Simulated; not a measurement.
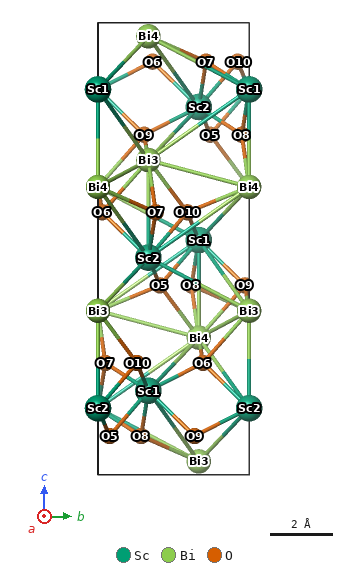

Solid ScBiO3 (built on the CoNiO3-2 type type), before the relaxation. A ball-and-stick model of the conventional cell (3 times the calculation's cell), seen along the a axis. Lengths and directions refer to the drawn axes.

Level of theory: DFT, r2SCAN+rVV10, plane waves, PAW.

Input
```yaml
crystal:
  lattice:
    - [5.6722395164, -0.0351928968, -0.0334592964]
    - [-2.8053534362, 4.9305723907, -0.0013067215]
    - [-2.8170105266, -1.6017547672, 4.9189091437]
  atoms:
    - { symbol: Sc, position: [0.7054767287, 0.8527321997, 0.5581711743] }
    - { symbol: Sc, position: [0.2945330942, 0.1472708825, 0.4418450713] }
    - { symbol: Bi, position: [0.7260582521, 0.3630120628, 0.0890945819] }
    - { symbol: Bi, position: [0.2739260883, 0.636978918, 0.9108846148] }
    - { symbol: O, position: [0.8102586606, 0.8007447488, 0.2574158863] }
    - { symbol: O, position: [0.5433654238, 0.9905495507, 0.7426353801] }
    - { symbol: O, position: [0.7521226253, 0.5528100985, 0.7426090677] }
    - { symbol: O, position: [0.2478909233, 0.4471893636, 0.25739276] }
    - { symbol: O, position: [0.4566256143, 0.0094390916, 0.2573711193] }
    - { symbol: O, position: [0.1897405896, 0.1992720837, 0.7425813443] }
kpoints:
  mp_grid: { grid: [6, 6, 6] }
hamiltonian:
  xc: r2scan
  dispersion: rvv10
scf:
  occupations: { method: fermi_dirac, width: 0.03 }
relax:
  f_tol: 0.01
  cell: {}
  max_steps: 120
```

Run as
```bash
dft run input.yaml --threads 4 --pin off --max-ram 4608MiB --backend cpu --events-out ev --progress --plain --runs-dir out
```

Q: Predict the outcome.

A: The largest moves relative to the cell, 0.046 Å, are those of O5, O6, O7, O8, O9 and O10. O10 goes along [−2 −3 1]. Largest moves by element: O 0.046 Å, Sc 0.019 Å, Bi 0.014 Å. Cell: a 5.673 → 5.704 Å (+0.5 %), b 5.672 → 5.704 Å (+0.5 %), c 14.689 → 14.456 Å (−1.6 %). Volume −0.5 %. Some distances before and after: Bi3–O10 2.341 → 2.302 Å, Bi3–O5 2.395 → 2.421 Å, Sc1–Sc2 3.325 → 3.347 Å, Bi3–Bi4 3.389 → 3.410 Å. The space group stays R-3 (No. 148). After 5 accepted moves (6 points after the start) the energy has fallen by 1.9 meV per atom. Largest force component: 0.13 eV/Å at the start, 0.0051 eV/Å at the end. The pressure goes from 0.39 to 0.00 GPa. The SCF was repeated once at an unchanged geometry on a basis and grid sized afresh for the cell, which shifted the energy by less than 0.05 meV per atom at most.

Final geometry:

```
Sc Bi O
1.0
     5.70333   -0.03559   -0.03384
    -2.82091    4.95714   -0.00146
    -2.83318   -1.61087    4.84172
Sc Bi O
2 2 6
Direct
  0.70805 0.85402 0.56207
  0.29195 0.14598 0.43793
  0.72804 0.36402 0.09206
  0.27196 0.63598 0.90794
  0.80435 0.80380 0.25147
  0.55233 0.99946 0.74853
  0.74908 0.55288 0.74853
  0.25092 0.44712 0.25147
  0.44767 0.00054 0.25147
  0.19565 0.19620 0.74853
```

The end point in the same view:

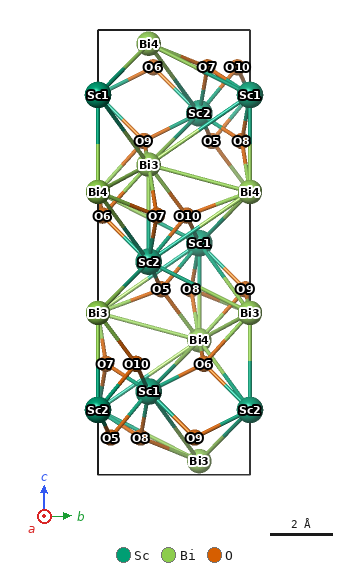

The r2SCAN+rVV10 relaxation behind this (10 atoms in its input) needed 5 min of wall time on 4 threads of Arm Neoverse V1, with a peak memory of 1.4 GiB. The host was shared, so the time is rough. The program was a development build.
